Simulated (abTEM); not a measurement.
# Sc₂C: tilting the beam through the 001 reflection

Sc₂C (space group P3̄m1, No. 164), a = 3.327 Å and c = 5.663 Å. A beam of 200 keV electrons is tilted in steps through the Bragg condition of 001 (1.0 on the axis, a tilt of 2.21 mrad), in a multislice simulation (abTEM) with the atoms at rest. It is also turned 46 mrad off the zone axis [100], so that at the Bragg condition 82 % or more of the intensity stays in the row of reflections through the direct beam and 001.

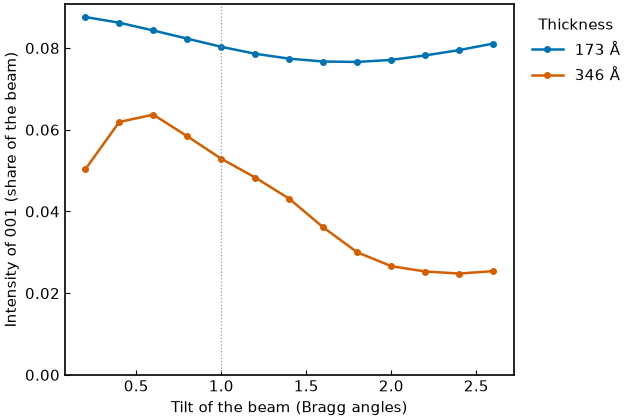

Behind 346 Å the highest value shown is 6.4 %, at 0.6 Bragg angles. With only the direct and one diffracted beam the curve would be the same on both sides of 1.0. Here it is 6.2 % at 0.4 and 3.6 % at 1.6, so other beams take part. The potential includes the change by bonding. With free atoms alone the curve for 346 Å would differ by up to 20 % of its highest value; such differences let electron diffraction measure bonding. The structure is taken as given: this run doesn't tell whether it is the form that the compound takes at room conditions.

Run time: 29 s on 1 thread of Arm Neoverse V1, shared host (abTEM, rocking curves, Sc2C).
